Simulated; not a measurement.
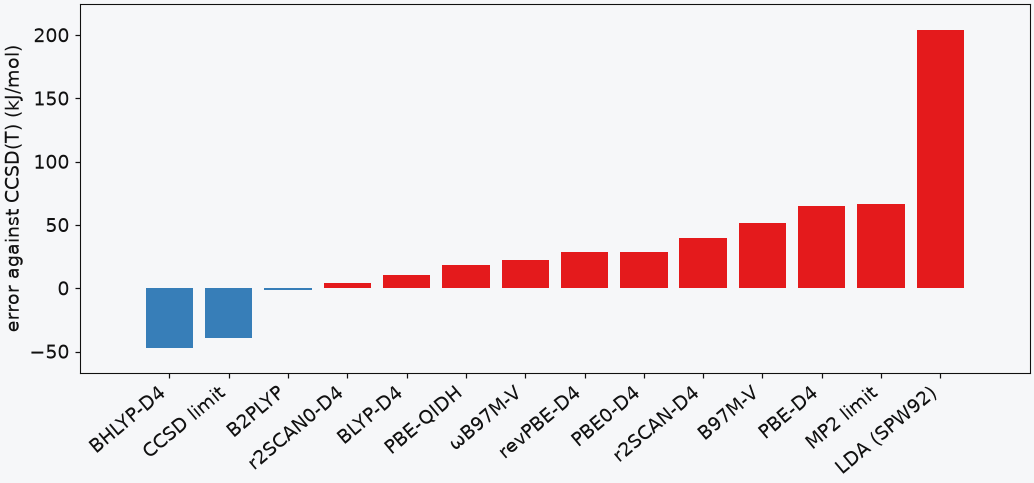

Error in the electronic atomisation energy (method less reference, so positive means overbinding) of BSCl, SMILES S=BCl: functionals in def2-TZVPP against frozen-core CCSD(T) at the limit (scheme: direct), which gives 1078.5 kJ/mol, at a PBE0-D4/def2-TZVP geometry (a minimum by its frequencies), no zero-point or spin-orbit term. The reference leaves out core correlation, a term that grows with the number of heavy atoms. B2PLYP and PBE-QIDH hold a correlation term that converges slowly with the basis, so part of the distance to the limit is basis error. No dispersion term is added to B2PLYP and PBE-QIDH. Limit means the basis limit.

Question: What range do the values span?

Answer: From −47.0 kJ/mol (BHLYP-D4) to 204.3 kJ/mol (LDA (SPW92)).

Question: Give the values.

Answer:
| level | kJ/mol |
| --- | --- |
| BHLYP-D4 | −47.0 |
| CCSD limit | −39.7 |
| B2PLYP | −1.4 |
| r2SCAN0-D4 | 4.4 |
| BLYP-D4 | 10.8 |
| PBE-QIDH | 18.6 |
| ωB97M-V | 22.2 |
| revPBE-D4 | 28.3 |
| PBE0-D4 | 29.0 |
| r2SCAN-D4 | 39.6 |
| B97M-V | 51.8 |
| PBE-D4 | 65.0 |
| MP2 limit | 66.6 |
| LDA (SPW92) | 204.3 |

Timing: 19 of the runs behind this (inputs of 3 atoms) took 0.76 to 26 s of wall time each (median 3.1 s), on 2 threads of AMD EPYC 7R13. For example: revPBE-D4/def2-TZVPP single point, 1.2 s; PBE0-D4/def2-TZVP vibrational analysis, 26 s. This isn't a like-for-like benchmark. The hosts were shared with other jobs. The program was a development build.
